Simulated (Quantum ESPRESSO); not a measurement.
# Ti₂CO₂: electron bands

A single layer of Ti₂CO₂ with a hexagonal cell, 4.4 Å from its lowest to its highest nuclei, with a = 3.029 Å in the plane. The plot shows bands calculated in Quantum ESPRESSO with the PBE functional (a plane-wave cutoff of 1034 eV). Dots are the computed points. Zero is the top of the valence band.

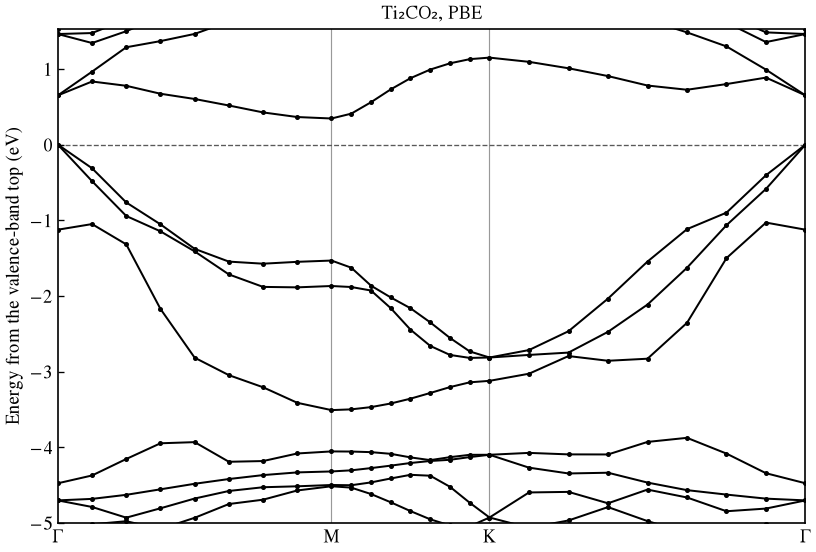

## Exercises

1. Where on the path does the valence band peak?
2. Where is the bottom of the conduction band?
3. Is the gap on this path direct, and how large is it?

## Answers

1. At Γ.
2. At M.
3. Indirect, 0.34 eV; the smallest vertical gap is 0.65 eV.

PBE as a rule gives too small a gap, so the measured one is probably larger.

Measured cost of this study's runs, whether or not they are used above (Quantum ESPRESSO's pw.x, PBE, Ti2CO2, 5 atoms, cutoff 76 Ry), all on 8 MPI ranks of Arm Neoverse V2, shared host:

| run | k-mesh | wall time |
| --- | --- | --- |
| SCF | 12×12×1 | 23 s |
| bands at fixed density | – | 5 s |

Each time is that of one step. Some steps read the files of earlier runs, which need not all be listed here.

[This study's Quantum ESPRESSO runs used version 7.5.]
